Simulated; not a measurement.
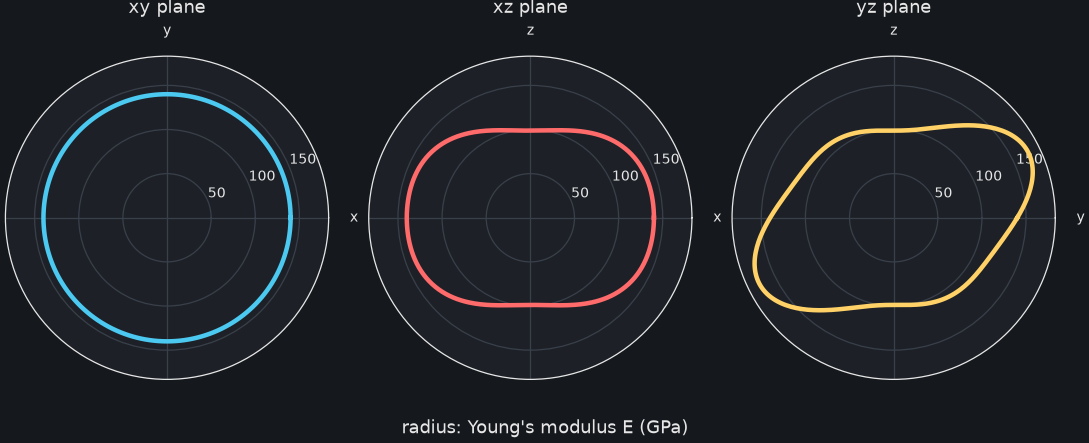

The figure shows the Young's modulus as a function of direction in the xy, xz and yz planes for Zn₂GeN₂, space group P-3m1 (No. 164) (cell built by us, not taken from a database).

Structure:
```
CELL_PARAMETERS angstrom
3.46314 0.00000 0.00000
-1.73157 2.99917 0.00000
0.00000 0.00000 6.08162
ATOMIC_POSITIONS crystal
Zn 0.66667 0.33333 0.15291
Zn 0.33333 0.66667 0.84709
Ge 0.00000 0.00000 0.50000
N 0.66667 0.33333 0.76890
N 0.33333 0.66667 0.23110
```

How it was computed, with an electronic-structure code: elastic stress-strain coefficients at zero temperature from small strains of the given cell, Voigt order xx yy zz yz xz xy, Cartesian axes of the cell vectors; plane waves with PAW datasets, Γ-centred k mesh. Level: PBE, no spin polarisation.

wave cutoff 420 eV; k mesh 12×12×6; occupations Gaussian; smearing width 0.01 eV; ions relaxed; strain amplitude 0.002.

Between which limits does E lie over all directions?

Answer. Over all directions E runs from 99 to 170 GPa, a ratio of 1.72.

What is E along the Cartesian axes and along their diagonal?

Answer. E is 140 GPa along x, 140 GPa along y and 99 GPa along z, and 119 GPa along the body diagonal x + y + z.

Keep in mind: a crossing between the sampled k points may be missed; cell is a saddle point at the zone centre.

The PBE elastic-constant run behind this (5 atoms in its input) needed 14 min on one thread (processor not recorded). The program was a development build.
